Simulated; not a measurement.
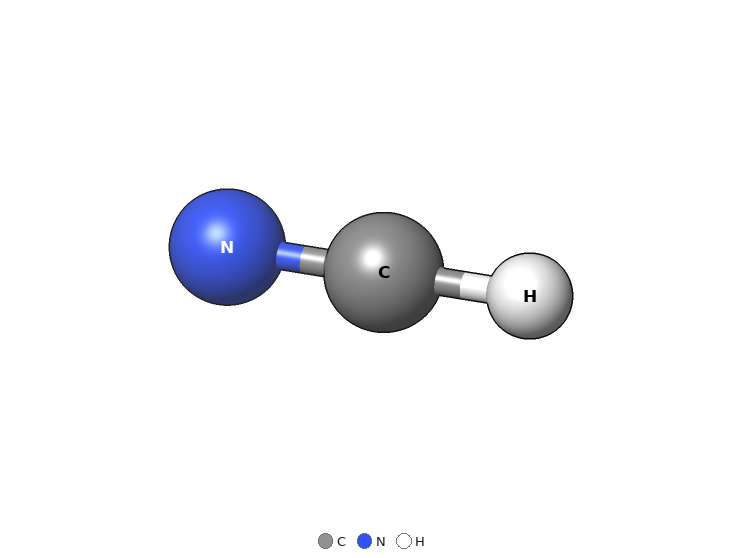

The picture comes from a calculation with the program.

A ball-and-stick model of a molecule.

What does the picture show?

Formula CHN. The point group is C∞v. All atoms lie on one line. Coordination: 1 C linear.

Run time: the PBE0-D4/def2-TZVP relaxation behind this (3 atoms in its input) took 6.5 s (wall time) on one NVIDIA H100 GPU, with 4 threads (processor not recorded). The GPU was shared with other jobs. The program was a development build.
